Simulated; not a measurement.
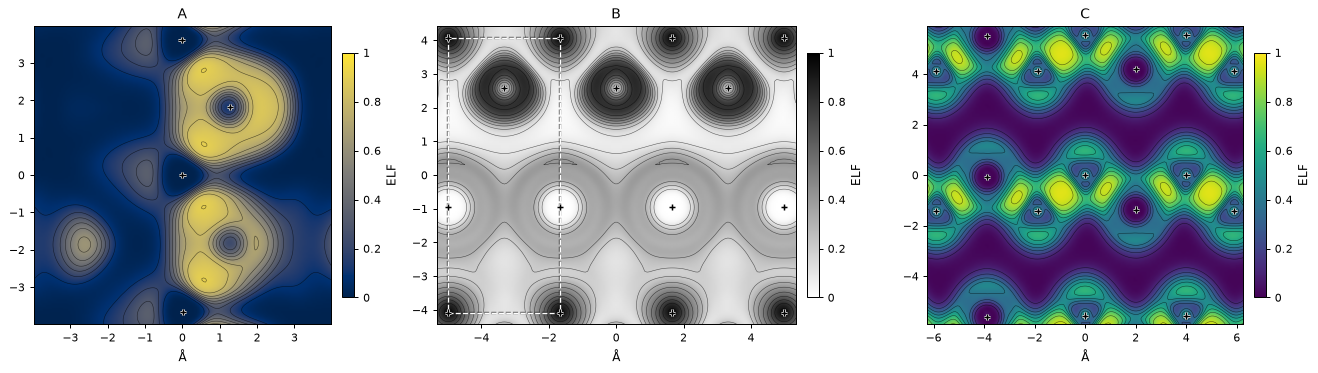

The ELF of 3 systems, each on a plane through atoms (crosses mark nuclei in the plane).

Method: DFT PBE, scalar-relativistic, plane waves, PAW.

System 1: Si$_{2}$Ge, the (100) plane of the conventional cell. Space group Imma; a generated structure, not necessarily the stable one.

```cif
data_structure
_symmetry_space_group_name_H-M 'P 1'
_symmetry_Int_Tables_number 1
_cell_length_a 3.9271
_cell_length_b 11.7871
_cell_length_c 5.5590
_cell_angle_alpha 90.000
_cell_angle_beta 90.000
_cell_angle_gamma 90.000
_cell_volume 257.32
loop_
_atom_site_label
_atom_site_type_symbol
_atom_site_fract_x
_atom_site_fract_y
_atom_site_fract_z
_atom_site_occupancy
Si1 Si 0.00000 0.57998 0.12889 1
Si2 Si 0.50000 0.07998 0.62889 1
Si3 Si 0.50000 0.92002 0.37111 1
Si4 Si 0.00000 0.42002 0.87111 1
Si5 Si 0.00000 0.92002 0.12889 1
Si6 Si 0.50000 0.42002 0.62889 1
Si7 Si 0.50000 0.57998 0.37111 1
Si8 Si 0.00000 0.07998 0.87111 1
Ge1 Ge 0.50000 0.25000 0.38330 1
Ge2 Ge 0.00000 0.75000 0.88330 1
Ge3 Ge 0.00000 0.25000 0.11670 1
Ge4 Ge 0.50000 0.75000 0.61670 1
```

System 2: Cd$_{3}$SnO, the (010) plane of the conventional cell. Space group Amm2; a cell that goes back to a database of computed crystals (as listed there, or changed since), not necessarily the ambient phase; a generated structure, not necessarily the stable one.

```yaml
crystal:
  lattice:
    - [0.00000, -3.32090, 0.00000]
    - [-5.69065, 0.00000, 5.65063]
    - [-5.74906, 0.00000, -5.79158]
  atoms:
    - { symbol: Cd, position: [0.00000, 0.22519, 0.78321] }
    - { symbol: Cd, position: [0.00000, 0.72519, 0.28321] }
    - { symbol: Cd, position: [0.50000, 0.49958, 0.62082] }
    - { symbol: Cd, position: [0.50000, 0.99958, 0.12082] }
    - { symbol: Cd, position: [0.00000, 0.77446, 0.78275] }
    - { symbol: Cd, position: [0.00000, 0.27446, 0.28275] }
    - { symbol: Sn, position: [0.50000, 0.00000, 0.50383] }
    - { symbol: Sn, position: [0.50000, 0.50000, 0.00383] }
    - { symbol: O, position: [0.00000, 0.99971, 0.93842] }
    - { symbol: O, position: [0.00000, 0.49971, 0.43842] }
```

System 3: BeSe$_{3}$, the (110) plane of the conventional cell. Space group P1; a generated structure, not necessarily the stable one; changed on purpose from its base cell (volume × 0.94, shape and atoms relaxed).

Match each panel to its system.

Answer. Panel A is system 3, BeSe$_{3}$: the plane holds Be and Se. Be–Se (2.22 Å): the ELF peaks at about 0.90 between the atoms: a polar covalent bond. Panel B is system 2, Cd$_{3}$SnO: the plane holds Cd, Sn and O. Cd–O (2.23 Å): the ELF peaks at about 0.85 in the valence shell of O, 0.6 Å from its nucleus, and drops to about 0.10 between the two atoms (no shared electron pair shows on this line). Panel C is system 1, Si$_{2}$Ge: the plane holds Si and Ge. Si–Si (2.37 Å): the ELF peaks at about 0.95 between the atoms; a shared electron pair.

Wall time of the runs: PBE fixed-volume relaxation (8 atoms), 4 min; PBE cell relaxation (2 runs, 5 to 6 atoms), 1.9 to 11 min each. They ran on one thread of Intel Xeon 6975P-C (Granite Rapids) or Intel Xeon Platinum 8259CL (Skylake/Cascade Lake). Launch command: `dft run input.yaml --threads 1 --pin off --max-ram 2560MiB --backend cpu --events-out ev --progress --plain --runs-dir out`. This isn't a like-for-like benchmark. The hosts were shared, so the times are rough. The program was a development build.
